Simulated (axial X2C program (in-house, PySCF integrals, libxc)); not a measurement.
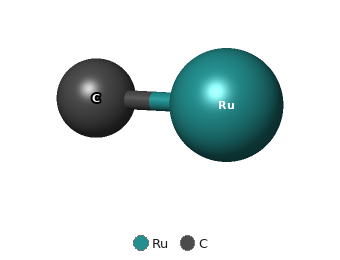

Figure 1. The molecule at the reference distance of 1.610 Å.

# Run report: RuC, relativistic diatomic calculation

- system: RuC, single determinant with Ω = 3.
- method: PBE0, two-component X2C with atomic mean-field Coulomb and Gaunt terms, Ru dyall-cv3z, C dyall-v3z (cores contracted) (axial X2C program (in-house, PySCF integrals, libxc))

### Input file
```
{"zs": [44, 6], "q": 0, "bas": ["dyall-cv3z", "dyall-v3z"], "levels": ["PBE0", "HF", "TPSSh"], "cc": true, "r0": 1.81, "thr": -2.0, "nmax": 90, "npts": 10, "nst": 2, "ntry": 6}
```

The line is the task of a batch: nuclear charges, charge, bases, the levels to run, a first guess of the distance and further settings. This report covers PBE0 with spin-orbit coupling. The log is that of the reference distance 1.61 Å.

Launched within a batch (the task file carries these settings):
```bash
python <driver script> task.json out
```

### The program's output
```
two-component X2C + atomic mean field  PBE0
basis functions 192  fitting functions 927  grid points 5074
iter        total energy     max residual
   1      -4566.175911888     2.32e+00
   2      -4566.257561598     2.47e-03
   3      -4566.257572473     1.75e-03
   4      -4566.257574390     1.01e-03
   5      -4566.257575128     7.43e-04
   6      -4566.257575711     2.52e-05
   7      -4566.257575717     8.23e-06
converged
one-electron -6463.94503970  Coulomb 1952.83738255  exact exchange -34.33598834  xc functional -105.34593032  nuclear repulsion 86.77191533  atomic mean-field constant -2.23991524
```

### The points of the curve

```csv
R (Å),E (hartree),"dipole (D; origin at the first atom, positive when the second is positive)",highest filled (eV),lowest empty (eV)
1.401,−4566.201378,−1.14,−5.12,−3.11
1.465,−4566.234167,−1.45,−5.22,−3.03
1.513,−4566.248353,−1.68,−5.29,−2.96
1.562,−4566.255665,−1.89,−5.35,−2.89
1.610,−4566.257576,−2.08,−5.41,−2.81
1.666,−4566.254596,−2.28,−5.47,−2.73
1.723,−4566.247500,−2.46,−5.53,−2.70
1.795,−4566.234481,−2.64,−5.60,−2.73
1.884,−4566.215802,−2.82,−5.68,−2.76
2.013,−4566.188137,−2.95,−5.75,−2.85
```

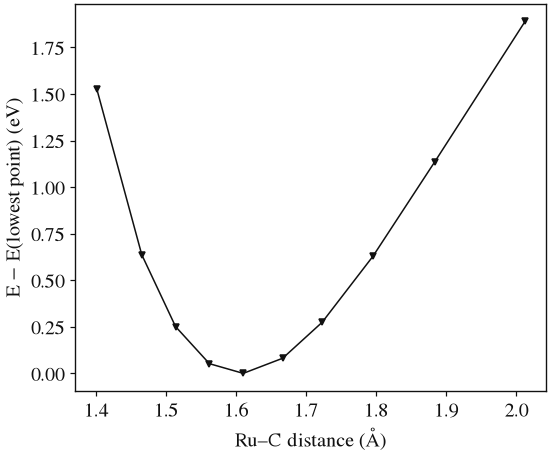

Figure 2. Energy at 10 bond lengths, for one set of occupations held fixed; the line joins the points. A polynomial of degree 6 through 9 points gives rₑ = 1.606 Å, ωₑ = 1123 cm⁻¹, ωₑxₑ = 5.8 cm⁻¹ and Bₑ = 0.6089 cm⁻¹. The minimum lies 5.95 eV below Ru + C, each computed as one determinant at the same level.

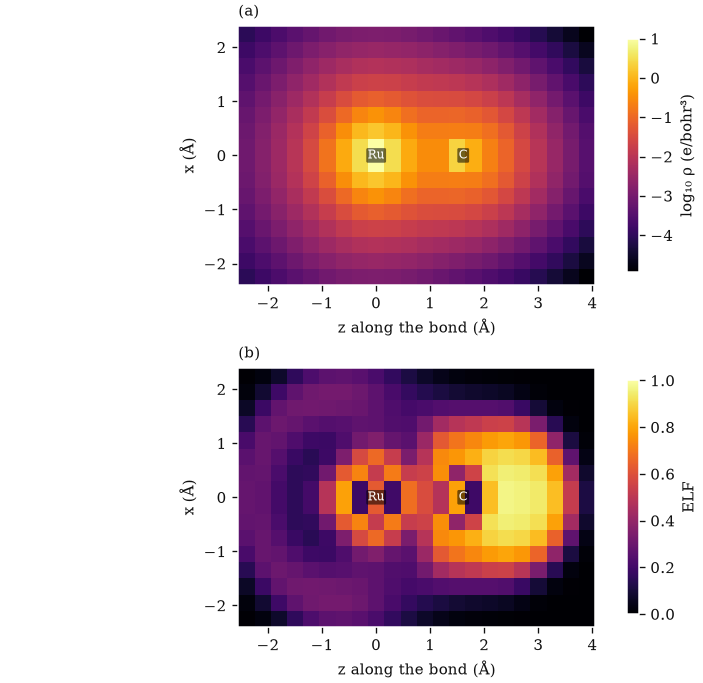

Figure 3. (a) electron density on a logarithmic scale; (b) electron localisation function, in a plane that holds the axis, at 1.61 Å, on points 0.3 Å apart (one half computed, the other mirrored); the structure near the nuclei is finer than these points.

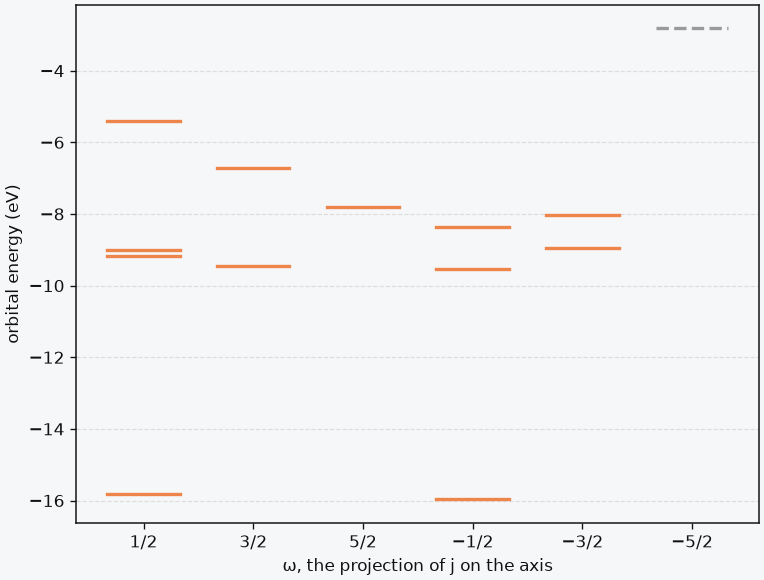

Figure 4. Orbital energies near the frontier at 1.61 Å, filled (solid) and empty (dashed). The highest filled spinor (1/2; 54 % Ru s, 26 % C p) lies at −5.41 eV, the lowest empty one (−5/2; 99 % Ru d) at −2.81 eV.

### Results in brief

- outcome: converged
- bond length rₑ: 1.606 Å
- ωₑ: 1123 cm⁻¹
- energy at the minimum: −4566.25759 hartree
- depth below the fragments: 5.95 eV
- hardware: 1 thread of Arm Neoverse V1, 24 GiB of memory available, shared host
- wall time: 24 s
- peak memory: 0.78 GiB
